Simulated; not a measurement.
# puckered PAs monolayer: electron bands

Puckered PAs monolayer, a = 4.387 Å and b = 3.521 Å in the plane. The plot shows bands computed with PBE (a plane-wave cutoff of 420 eV and 10 × 12 × 1 k-points). Zero is the top of the valence band.

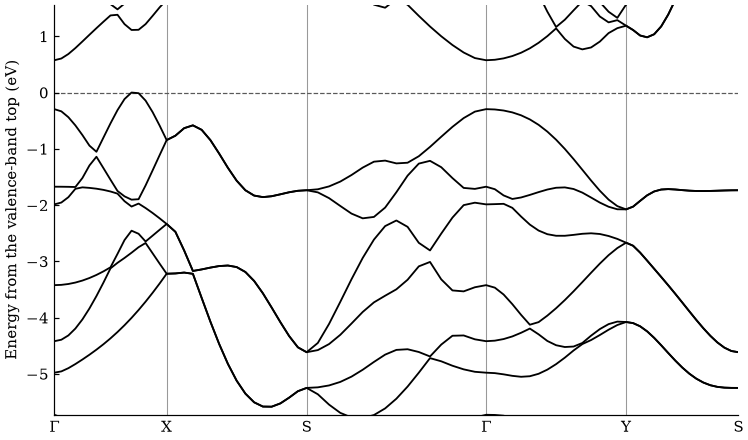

Along this path the valence-band top lies between X and Γ (about 31 % of the way from X) and the conduction-band bottom at Γ. That makes an indirect gap of 0.57 eV. Vertical transitions start at 0.87 eV, at Γ. Gaps from PBE tend to fall short of measured ones, often by a third or more. Spin–orbit coupling isn't included.

| point | highest filled (eV) | lowest empty (eV) | difference (eV) |
| --- | --- | --- | --- |
| Γ | −0.30 | 0.57 | 0.87 |
| X | −0.85 | 1.65 | 2.49 |
| S | −1.74 | 2.37 | 4.11 |
| Y | −2.08 | 1.19 | 3.26 |

Some of these levels lie outside the frame of the plot.

Measured cost: 59 s on 2 threads of Intel Xeon Platinum 8375C at 2.90GHz (Ice Lake), shared host (SCF, bands and DOS, PBE-D3(BJ), AsP, 4 atoms, k-mesh 10×12×1, cutoff 420 eV).
